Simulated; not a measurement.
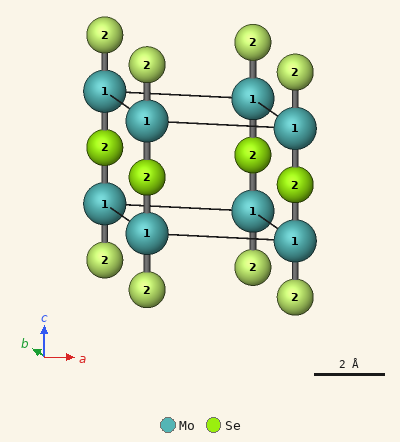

Fig. 1: The structure (ball-and-stick view of the cell of the calculation, seen slightly off an axis; neighbours outside the cell are drawn fainter; atoms are numbered from 1 in the order of the input). An atom can appear more than once, as a periodic image. Near neighbours in the periodic cell (some may lie outside the picture): Mo has 2 Se at 1.65 Å; Se has 2 Mo at 1.65 Å.

**Run report: MoSe, single-point calculation**

- system: MoSe (P6/mmm, 2 atoms in the cell)
- method: DFT PBE, scalar-relativistic, plane waves, PAW, spin-polarised

The structure was made by a generator, so it may or may not be a known phase. Figures and captions count atoms from 1; the log counts them from 0 in places.

## Output
```
Engine: dft, x86_64-unknown-linux-gnu
Pseudopotentials: kind: paw
Pseudopotential: Mo, paw, valence charge 14, recommended cutoff 420 eV (normal), Mo.paw
Pseudopotential: Se, paw, valence charge 16, recommended cutoff 420 eV (normal), Se.paw
Functional definition: PBE
  parameter kappa = 0.804
  parameter beta = 0.06672455060314922
  exchange = pbe_x(kappa = kappa, mu = beta*pi^2/3)
  correlation = pbe_c(beta = beta)
Crystal: 2 atoms, lattice volume = 55.027 Å³
Basis set: ecut = 420 eV, 1097 PW (Γ), exchange–correlation on 60×60×48 points (8 copies of the dense FFT grid, shifted against one another)
Bands: 20, of which v1, the nominal top of the filled ones, is band 15 counted from 1 (14 counted from 0)
Symmetry: 24 space group operations
Space group: P6/mmm (ITA 191), of the structure as read, at distance tolerance 3.8e-5 Å
Magnetic group: BNS 191.233 (UNI 1463), of the structure as read, at distance tolerance 3.8e-5 Å
k-points: 28 of 216
Non-local potential: Mo, projectors of the file, l = 0: 3, l = 1: 2, l = 2: 2, l = 3: 1
Non-local potential: Se, projectors of the file, l = 0: 2, l = 1: 2, l = 2: 3, l = 3: 1
PAW form: soft (Blöchl's): semilocal exchange-correlation on the pseudo side does not see the compensation charge
PAW one-centre angular grid: Mo, 590 points (default); XC on 64 Gauss nodes
PAW one-centre angular grid: Se, 590 points (default); XC on 64 Gauss nodes
Initial density: superposition of atomic densities (chi_scale 0.1, normalization cell)
Starting moments: Σ|m| = 1 μB on 1 of 2 sites
Initial wavefunctions: pseudopotential atomic-orbital guess
Functional: x = pbe(κ = 0.804, μ = 0.2195149727645171), c = pbe(β = 0.06672455060314922)
SCF iter   1: F=—  HF=-10399.884350 eV  |F-HF|=—  |Δ(HF+E_count)|=         —  Δρ=4.22e-2 (↑2.54e-2 ↓4.22e-2)  dr2=2.92e0  dr2_m=1.21e-1  M=1.372 μB ∫|m|=1.372 μB  β_m=0.30  ethr=3.10e-3  ⟨swp⟩=6.5  Hψ=6187  notcnv=0
preconditioner: auto → none  [metal: Δε(μ)=0.008 eV  Ē_g=10.112 eV  σ=0.100 eV  W_gap=0.04  n_scr=8 (ndim 8)  ℏωp=17.3 eV  f_vac=0.089  D(μ)=6.04/eV (n_scr^D=82)  sad-step TF]
SCF iter   2: F=—  HF=-10399.520896 eV  |F-HF|=—  |Δ(HF+E_count)|=   3.63e-1  Δρ=2.95e-2 (↑1.90e-2 ↓2.95e-2)  dr2=1.43e0  dr2_m=7.87e-2  M=1.433 μB ∫|m|=1.433 μB  β_m=0.30  ethr=3.10e-3  ⟨swp⟩=2.9  Hψ=2544  notcnv=0  defer=25
SCF iter   3: F=—  HF=-10399.260106 eV  |F-HF|=—  |Δ(HF+E_count)|=   2.61e-1  Δρ=1.35e-2 (↑1.35e-2 ↓6.83e-3)  dr2=4.29e-2  dr2_m=4.26e-2  M=1.224 μB ∫|m|=1.225 μB  β_m=0.30  ethr=3.10e-3  ⟨swp⟩=3.1  Hψ=2305  notcnv=0  defer=25
SCF iter   4: F=—  HF=-10399.240516 eV  |F-HF|=—  |Δ(HF+E_count)|=   1.96e-2  Δρ=8.55e-3 (↑8.55e-3 ↓6.41e-3)  dr2=1.48e-2  dr2_m=2.57e-2  M=1.317 μB ∫|m|=1.318 μB  β_m=1.00  ethr=1.43e-4  ⟨swp⟩=2.1  Hψ=2552  notcnv=0  defer=23
SCF iter   5: F=—  HF=-10399.270692 eV  |F-HF|=—  |Δ(HF+E_count)|=   3.02e-2  Δρ=5.93e-3 (↑5.93e-3 ↓4.62e-3)  dr2=4.65e-3  dr2_m=1.37e-2  M=1.569 μB ∫|m|=1.570 μB  β_m=1.00  ethr=4.92e-5  ⟨swp⟩=2.0  Hψ=2097  notcnv=0  defer=23
SCF iter   6: F=—  HF=-10399.290572 eV  |F-HF|=—  |Δ(HF+E_count)|=   1.99e-2  Δρ=4.84e-3 (↑4.70e-3 ↓4.84e-3)  dr2=1.16e-3  dr2_m=1.11e-2  M=1.836 μB ∫|m|=1.837 μB  β_m=1.00  ethr=1.55e-5  ⟨swp⟩=2.3  Hψ=2013  notcnv=0  defer=23
SCF iter   7: F=—  HF=-10399.309043 eV  |F-HF|=—  |Δ(HF+E_count)|=   1.85e-2  Δρ=3.41e-3 (↑3.14e-3 ↓3.41e-3)  dr2=2.50e-4  dr2_m=5.31e-3  M=2.034 μB ∫|m|=2.035 μB  β_m=1.00  ethr=3.86e-6  ⟨swp⟩=2.5  Hψ=2149  notcnv=0  defer=23
SCF iter   8: F=—  HF=-10399.318679 eV  |F-HF|=—  |Δ(HF+E_count)|=   9.64e-3  Δρ=2.37e-3 (↑2.06e-3 ↓2.37e-3)  dr2=2.02e-3  dr2_m=2.05e-3  M=2.159 μB ∫|m|=2.159 μB  β_m=1.00  ethr=8.32e-7  ⟨swp⟩=2.6  Hψ=2132  notcnv=0  defer=23
SCF iter   9: F=—  HF=-10399.322165 eV  |F-HF|=—  |Δ(HF+E_count)|=   3.49e-3  Δρ=9.24e-4 (↑9.24e-4 ↓5.65e-4)  dr2=6.88e-4  dr2_m=1.44e-4  M=2.187 μB ∫|m|=2.188 μB  β_m=0.30  ethr=8.32e-7  ⟨swp⟩=2.9  Hψ=2257  notcnv=0  defer=23
Mixer restart at iter 9: flushing history
spin-set hold released at iteration 9 (site moments contracting): the magnetisation degrees of freedom join the quasi-Newton model from the next iteration; the mixer history was flushed
SCF iter  10: F=—  HF=-10399.323609 eV  |F-HF|=—  |Δ(HF+E_count)|=   1.44e-3  Δρ=6.86e-4 (↑6.86e-4 ↓6.18e-4)  dr2=4.52e-5  dr2_m=1.95e-4  M=2.202 μB ∫|m|=2.203 μB  β_m=0.57  ethr=8.32e-7  ⟨swp⟩=2.1  Hψ=1691  notcnv=0  defer=23
SCF iter  11: F=—  HF=-10399.325460 eV  |F-HF|=—  |Δ(HF+E_count)|=   1.85e-3  Δρ=5.85e-4 (↑5.85e-4 ↓2.90e-4)  dr2=1.43e-4  dr2_m=8.33e-5  M=2.223 μB ∫|m|=2.224 μB  β_m=0.59  ethr=1.51e-7  ⟨swp⟩=2.4  Hψ=2079  notcnv=0  defer=23
SCF iter  12: F=—  HF=-10399.325600 eV  |F-HF|=—  |Δ(HF+E_count)|=   1.40e-4  Δρ=3.08e-4 (↑1.58e-4 ↓3.08e-4)  dr2=6.28e-5  dr2_m=2.09e-5  M=2.237 μB ∫|m|=2.238 μB  β_m=0.57  ethr=1.51e-7  ⟨swp⟩=2.3  Hψ=1985  notcnv=0  defer=23
SCF iter  13: F=—  HF=-10399.325604 eV  |F-HF|=—  |Δ(HF+E_count)|=   4.42e-6  Δρ=1.58e-4 (↑1.58e-4 ↓1.33e-4)  dr2=5.31e-6  dr2_m=9.82e-6  M=2.240 μB ∫|m|=2.241 μB  β_m=0.64  ethr=1.51e-7  ⟨swp⟩=2.0  Hψ=1521  notcnv=0  defer=23
SCF iter  14: F=—  HF=-10399.325612 eV  |F-HF|=—  |Δ(HF+E_count)|=   7.78e-6  Δρ=3.15e-5 (↑3.15e-5 ↓3.11e-5)  dr2=1.34e-7  dr2_m=4.67e-7  M=2.242 μB ∫|m|=2.243 μB  β_m=0.66  ethr=1.77e-8  ⟨swp⟩=2.3  Hψ=1911  notcnv=0  defer=23
iter 15 did not close the SCF: its close was put off for a magnetic moment that had not settled (scf_convergence_deferred on its scf_iter line)
SCF iter  15: F=-10399.325613 eV  HF=-10399.325613 eV  |F-HF|=1.30e-8  |Δ(HF+E_count)|=   6.06e-7  Δρ=4.97e-6 (↑4.97e-6 ↓4.68e-6)  dr2=3.32e-9  dr2_m=1.11e-8  M=2.243 μB ∫|m|=2.244 μB  β_m=0.80  ethr=3.33e-10  ⟨swp⟩=7.9  Hψ=5381  notcnv=0
SCF iter  16: F=-10399.325613 eV  HF=-10399.325613 eV  |F-HF|=1.62e-10  |Δ(HF+E_count)|=   1.99e-8  Δρ=7.41e-7 (↑7.41e-7 ↓4.86e-7)  dr2=9.14e-11  dr2_m=1.79e-10  M=2.243 μB ∫|m|=2.244 μB  ethr=1.11e-11  ⟨swp⟩=1.7  Hψ=3447  notcnv=0
SCF 1 converged in 16 iterations: F = -10399.325613 eV  dr2 = 9.14e-11
  greatest PAW one-centre occupation: 1.050 electrons in one spin orbital (limit 2), on the Mo atom at site 0 (counted from 0), in its partial waves of l = 1
```

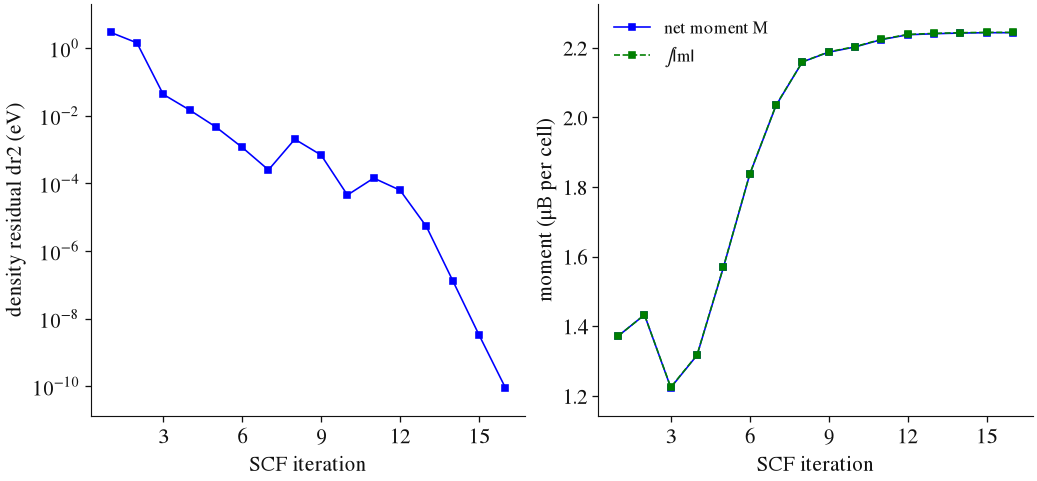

Fig. 2: Convergence of the self-consistent field: density residual dr2 and magnetic moment against the SCF iteration. The residual falls unevenly and jumps up by a factor of two or more 2 times on the way down. The net moment goes from 1.4 to 2.2 μB per cell.

```
SCF converged after 16 iterations
Magnetization: 2.2435 μB (16.1217 up, 13.8783 down)
Absolute magnetization: 2.2445 μB (∫|ρ↑−ρ↓|, with the PAW one-centre terms)
Spin contamination: 0.0084 ħ² per cell (⟨S²⟩ above its minimum at these occupations)
Per-site moments (μB) at R_I (Å): [(0.6138886526708506, 0.6811692566249999), (0.01966098513440048, 0.6811692566249999)]
Free energy (F): -10399.325613 eV
Harris-Foulkes:  -10399.325613 eV  (|F-HF|=1.62e-10)
Internal energy: -10399.314599 eV  (E = F + TS)
E sigma→0 (E₀):  -10399.320106 eV
Entropy (-TS):   -0.011014 eV (-5.507 meV/atom)
Fermi energy:    8.563200 eV
--- Per-component energies (eV) ---
  E_band       = -656.791998
  E_kinetic    = 609.067979
  E_local      = -5559.092488  (includes V_loc(G=0)·N_el)
  E_nonlocal   = -427.899718
  E_hartree    = 2498.668304
  E_xc         = -297.309545
  E_vxc        = -339.511953  (∫ρ·V_xc dr)
  E_paw        = -5122.805718  (= ΣΔE_a)
  E_vpaw       = 63.308170  (= ΣTr[D̂ρ^β])
  E_aug_tail   = -0.000555  (compensation charges beyond the density's cutoff)
  E_ewald      = -2099.942859
  E_smearing   = -0.011014  (= −TS)
  E_closure    = 0.000000  (closes the sum)
  Σ components = -10399.325613   (vs F -10399.325613, Δ=0.00e0)
--- Forces (eV/Å), atoms counted from 1 ---
  atom   1  Mo    -0.00000000     0.00000000     0.00000000
  atom   2  Se     0.00000000    -0.00000000     0.00000000
  max |Σ_I F_I| component: 2.05e-33 eV/Å
--- Stress (GPa, compression-positive) ---
       -3.389838      -0.000000      -0.000000
       -0.000000      -3.389838       0.000000
       -0.000000       0.000000     458.196143
  P = ⅓ Tr σ = 150.4722 GPa (1504.722 kbar)
--- Band table (eV; the first three rows and the last of 56) ---
  k-point 0 ↑: bands = ["-53.5927", "-42.4214", "-42.4076", "-42.4076", "-41.6308", "-41.6308", "-30.5739", "-26.7175", "-26.7175", "-8.0374", "4.6263", "5.0143", "5.0143", "5.3859", "5.3859", "7.1417", "7.1417", "13.9699", "16.2997", "16.4236"]
  k-point 1 ↑: bands = ["-53.4740", "-42.7581", "-42.4157", "-42.4157", "-41.6306", "-41.6306", "-30.3929", "-26.6679", "-26.6679", "-7.1776", "2.3963", "2.3963", "4.5884", "7.2830", "7.2830", "8.7075", "8.7075", "10.6740", "15.8507", "16.8023"]
  k-point 2 ↑: bands = ["-53.2202", "-43.4198", "-42.4320", "-42.4320", "-41.6303", "-41.6303", "-30.0621", "-26.5677", "-26.5677", "-4.7433", "0.5772", "0.5772", "3.3018", "7.2986", "7.5964", "7.5964", "12.5858", "12.5858", "14.1784", "16.5079"]
  k-point 27 ↓: bands = ["-52.1490", "-43.7130", "-42.4162", "-42.4162", "-41.6120", "-41.6120", "-29.4895", "-25.1553", "-25.1553", "-1.5448", "0.1874", "0.1874", "0.8823", "9.4805", "9.4805", "10.6714", "13.5739", "13.5739", "13.8644", "13.8644"]
--- Löwdin populations: 2 sites ---
  site symbol       q [e]    m [muB]
     0     Mo     14.8971     2.0551
     1     Se     14.8245     0.1561
  spilling = 0.009280 (of n_electrons = 30.000000)
```

## File populations.tsv
```
# site	symbol	l	j	q_up	q_dn
# orbitals = lowdin
# n_electrons = 30.000000
# spilling = 0.009280
0	Mo	0_4S	-	0.918917	0.920396
0	Mo	0_5S	-	0.483371	0.378817
0	Mo	1_4P	-	2.902361	2.895117
0	Mo	2_4D	-	4.171457	2.226633
1	Se	0_4S	-	0.778256	0.768177
1	Se	1_4P	-	1.725945	1.582410
1	Se	2_3D	-	4.986097	4.983643
```

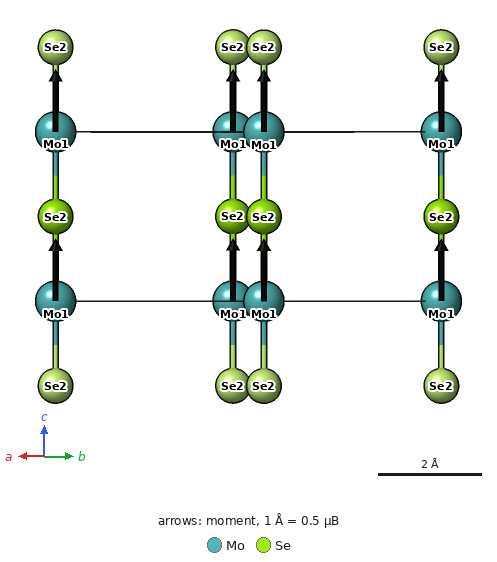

Fig. 3: Magnetic moments of the sites as black arrows (ball-and-stick view of the cell of the calculation, seen at an oblique angle; neighbours outside the cell are drawn fainter; atoms are numbered from 1 in the order of the input); small moments hardly show. The run is collinear, so the axis drawn is arbitrary. Site moments: Mo1 (0.61 μB). They are counted near the atoms and needn't add up to the moment of the cell.

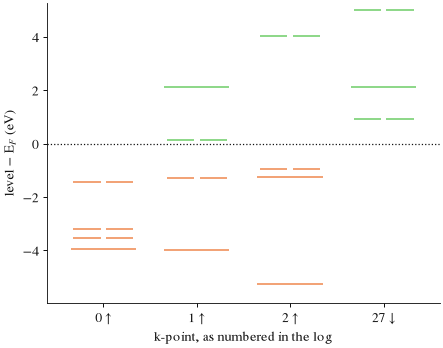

Fig. 4: Kohn–Sham levels near the Fermi level (dotted) at the few k-points that the log prints; levels within 0.02 eV of each other stand side by side. The system is metallic on the full mesh.

The run was set up as follows.

## Input
```yaml
crystal:
  lattice:
    - [4.38623254, 0.0, 0.0]
    - [-2.19311627, 3.7985888, 0.0]
    - [0.0, 0.0, 3.30263882]
  atoms:
    - { symbol: Mo, position: [0.0, 0.0, 0.0], spin: 1.0 }
    - { symbol: Se, position: [0.0, 0.0, 0.5] }
basis:
  ecutwfc: 420
kpoints:
  mp_grid: { grid: [6, 6, 6] }
hamiltonian:
  xc: pbe
scf:
  occupations: { method: gaussian, width: 0.1 }
  lower_state_search: "off"
output:
  forces: true
  stress: true
  eigenvalues: true
  populations: true
magnetization:
  spin_polarized: true
```

Launch command:
```bash
dft run input.yaml --threads 1 --pin off --max-ram 2560MiB --backend cpu --events-out ev --progress --plain --runs-dir out
```

## Key numbers

- outcome: converged
- space group (tolerance 0.01 Å): P6/mmm (191)
- electrons treated: 30
- free energy: −10399.3256 eV
- Fermi energy: 8.563 eV
- gap on the k-point mesh: none (metallic)
- net moment of the cell: 2.24 μB
- integrated absolute moment: 2.24 μB
- pressure: 150.47 GPa
- largest force (length of the vector): under 0.001 eV/Å
- hardware: 1 thread of Intel Xeon @ 2.60GHz (Ice Lake), 24 GiB of memory available, shared host
- wall time: 5 s
- peak memory: 0.4 GiB
